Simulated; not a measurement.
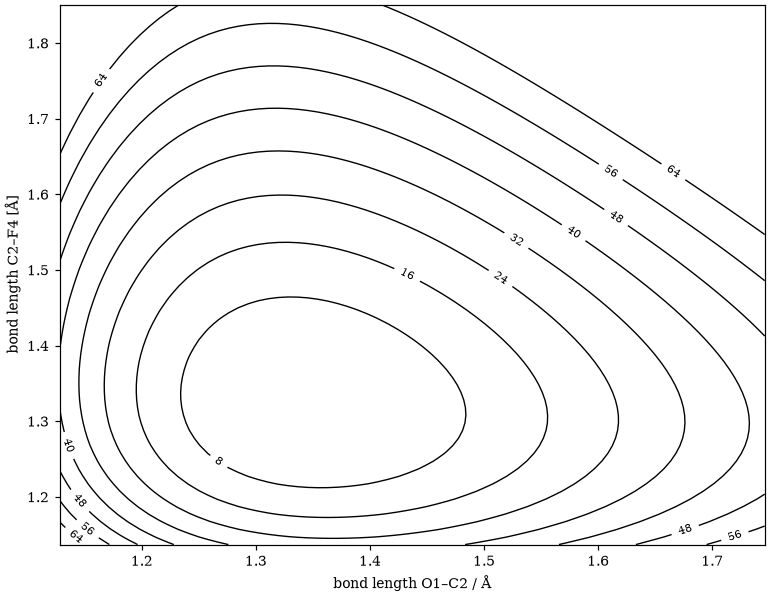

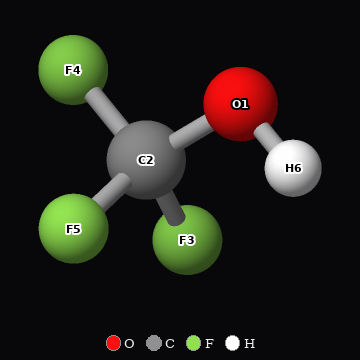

Energy landscape of CHF3O, SMILES OC(F)(F)F. The first coordinate is: bond length O1–C2; the second: bond length C2–F4. Nothing is relaxed (all other coordinates rigid). Grid: 11 × 11 points. Points are written as (first, second). Energies: kcal/mol, counted from the relaxed molecule at the same level. The calculation used RKS wB97X-V/def2-SVP.

The picture shows contour lines labelled in kcal/mol (none above 64). Between grid points the surface is interpolated. The second picture is the structure at the lowest point.

What does the map say about the system?

Answer. The lowest grid point is at (1.314 Å, 1.351 Å), 0.8 kcal/mol from the relaxed molecule at the same level. No other kind of well shows on this grid. The highest grid point, (1.746 Å, 1.851 Å), lies 108 kcal/mol above the lowest. Round the minimum the two coordinates are weakly coupled (coupling 0.11 in units of the two stiffnesses).

Grid values (kcal/mol):

```
bond length C2–F4 ↓, bond length O1–C2 →  1.128  1.190  1.252  1.314  1.375  1.437  1.499  1.561  1.623  1.684  1.746
                                   1.851     90     71     62     59     61     67     74     82     91    100    109
                                   1.780     81     62     52     49     51     56     63     71     80     89     98
                                   1.708     71     52     42     39     41     46     52     61     69     78     88
                                   1.637     62     42     32     29     31     35     42     50     59     68     77
                                   1.565     54     33     23     20     21     25     32     40     48     57     67
                                   1.494     46     26     15     11     12     16     23     31     39     48     57
                                   1.423     41     20      9      5      5      9     15     23     31     40     49
                                   1.351     39     17      5      1      1      5     10     18     26     35     43
                                   1.280     42     19      7      2      1      5     10     17     25     33     42
                                   1.208     53     29     16     10      9     11     16     23     31     39     47
                                   1.137     75     50     35     28     27     29     33     39     47     55     63
```

The input of one point:

```yaml
crystal:
  periodic: [false, false, false]
  atoms:
    - { symbol: O, position_ang: [-0.272799, 0.227895, 1.032941] }
    - { symbol: C, position_ang: [0.117426, -0.205505, -0.14455] }
    - { symbol: F, position_ang: [-0.89946, -0.282087, -1.015948] }
    - { symbol: F, position_ang: [0.653756, -1.436651, 0.003205] }
    - { symbol: F, position_ang: [1.036349, 0.599197, -0.698865] }
    - { symbol: H, position_ang: [-0.658461, 1.109339, 0.930865] }
basis:
  gaussian: { orbitals: def2-SVP }
hamiltonian:
  xc: { name: wB97X-V }
output:
  forces: true
```

Each point was launched as `dft run input.yaml --threads 1 --pin off --max-ram 2560MiB --backend cpu --events-out ev --progress --plain --runs-dir out`. Time for the 121 points that were run: 17 min on 1 thread of Arm Neoverse V1 (shared host).
